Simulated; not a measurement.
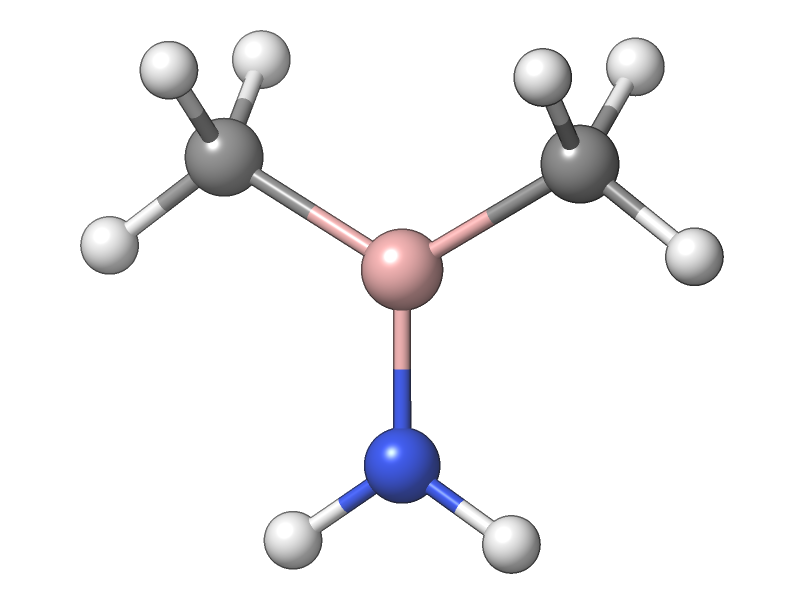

Ball-and-stick drawing of a structure. Every bond is drawn as one stick, whatever its order. Colours: boron pink, nitrogen blue, hydrogen white, carbon grey.

The geometry was computed by an optimisation with PBE0-D4/def2-TZVP.

Identify the structure.

It has 12 atoms: 2 carbon, 8 hydrogen, 1 boron and 1 nitrogen (C2H8BN). This geometry has C2v symmetry. Coordination: 1 B trigonal planar; 1 N trigonal planar; 2 C tetrahedral.

The PBE0-D4/def2-TZVP relaxation behind this (12 atoms in its input) took 8 s (wall time) on one NVIDIA H100 GPU, with 6 threads (processor not recorded). The GPU was shared with other jobs. The program was a development build.
